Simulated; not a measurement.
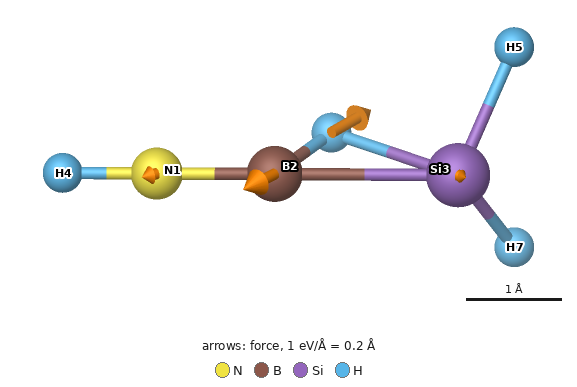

Starting geometry of BSiNH4 with the computed forces as orange arrows. A ball-and-stick model, seen at a tilt.

The run was meant to prepare an end point of a later path (hydrogen shift) calculation, from a guessed geometry; whether the relaxed structure still is that end point isn't judged here.

These are results of an electronic-structure code, RKS BHLYP/def2-SVP, not measurements. Settings: no spin polarisation; force threshold 0.02 eV/Å; at most 50 steps.

Question: Is this structure relaxed? If not, where do the atoms go?

Answer: It isn't relaxed: the largest force vector, on an H atom, is 3.44 eV/Å. The final displacements follow the starting forces only in part (cosine between the two patterns 0.63). An H atom moves most after the best rigid fit: 1.61 Å. By element the largest moves are H 1.61 Å, Si 0.72 Å, N 0.32 Å, B 0.25 Å. Some distances before and after: B–H 1.170 → 2.852 Å, H–Si 1.690 → 1.481 Å, B–Si 1.931 → 1.986 Å, B–N 1.242 → 1.234 Å. Bonds break: B–H (1.17 → 2.85 Å). Among the angles between lasting bonds that change: B–Si–H 37.0° → 109.9°, H–Si–H 92.5° → 109.1°, H–Si–H 105.6° → 109.1°. After 11 geometry steps the energy has fallen by 2.517 eV. The largest force component goes from 2.4 to 0.019 eV/Å.

The BHLYP/def2-SVP relaxation behind this (7 atoms in its input) took 19 s (wall time) on one thread of Intel Xeon Platinum 8375C (Ice Lake), with a peak memory of 0.15 GiB. The command was `dft run input.yaml --threads 1 --pin off --max-ram 2048MiB --backend cpu --events-out ev --progress --plain --runs-dir out`. The host was shared, and the program was a development build.
